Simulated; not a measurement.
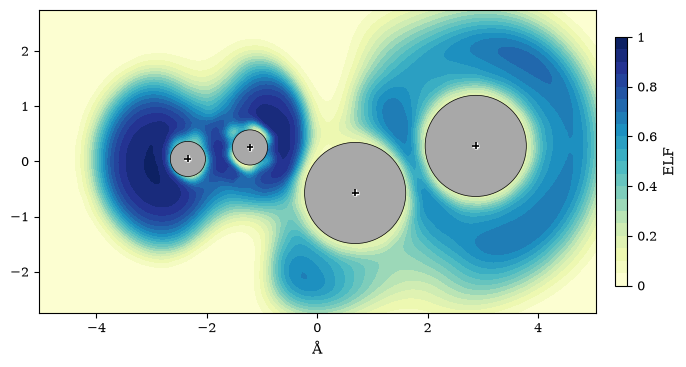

The ELF on a plane through atoms (crosses mark nuclei in the plane; grey discs cover the cores).

Method: UKS PBE0-D4/def2-TZVP.

Candidates:
A. C2H12CoN6 (doublet)
B. Ga2N2 (quintet)
C. F2K2 (charge +1, doublet)

Question: Which candidate gave the map?

Answer: Candidate B: Ga2N2 on the molecular plane, which holds Ga and N. N–N (1.14 Å): the ELF peaks at about 0.85 between the atoms: a multiple bond. Ga–N (2.08 Å): the ELF peaks at about 0.90 in the valence shell of N, 0.6 Å from its nucleus, and is about 0.25 at the midpoint.

Timing: 3 timed runs behind this (PBE0-D4/def2-TZVP single point) needed 6.5 to 89 s of wall time each, on 2 to 4 threads of Arm Neoverse V1 or Arm Neoverse V2. Shared hosts; development build.
